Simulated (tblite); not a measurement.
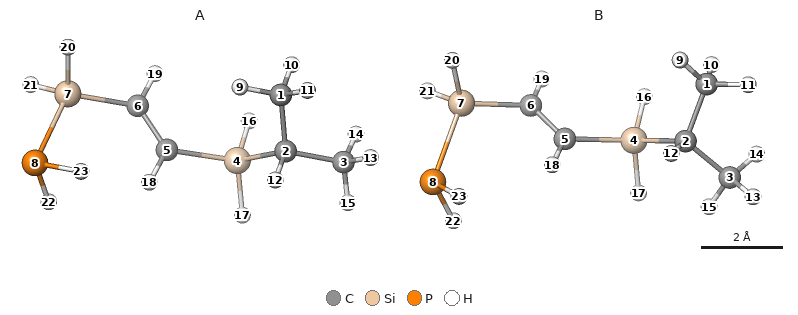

Two geometries of C5H15PSi2, drawn at one scale. One is the start of a relaxation, the other its converged end. Style: ball-and-stick. Shown face on.

Level of theory: tblite, GFN2-xTB geometry optimisation, gas phase. 

**Which one is relaxed?**

Structure A is the relaxed one. Over 194 geometry steps the energy falls by 1.123 eV. The largest moves after the best rigid fit, 1.24 Å, are those of H9 and H11. Largest moves by element: H 1.24 Å, C 0.77 Å, P 0.70 Å, Si 0.62 Å. Among the contacts that change: P8–H22 1.469 → 1.382 Å, P8–H23 1.456 → 1.382 Å, C2–Si4 1.855 → 1.914 Å, C1–H11 1.137 → 1.090 Å. Among the angles between lasting bonds that change: Si7–P8–H23 110.6° → 95.6°, H22–P8–H23 105.0° → 92.6°, Si7–P8–H22 105.1° → 95.5°. Groups turn about C2–Si4 by about 35°, C2–C3 by about 30°, Si4–C5 by about 30°.

Time and hardware: the GFN2-xTB geometry optimisation behind this (23 atoms in its input) took 3.6 s of wall time on one thread of Arm Neoverse N1, with a peak memory of 0.18 GiB. The host was shared with other jobs, which can slow a run.
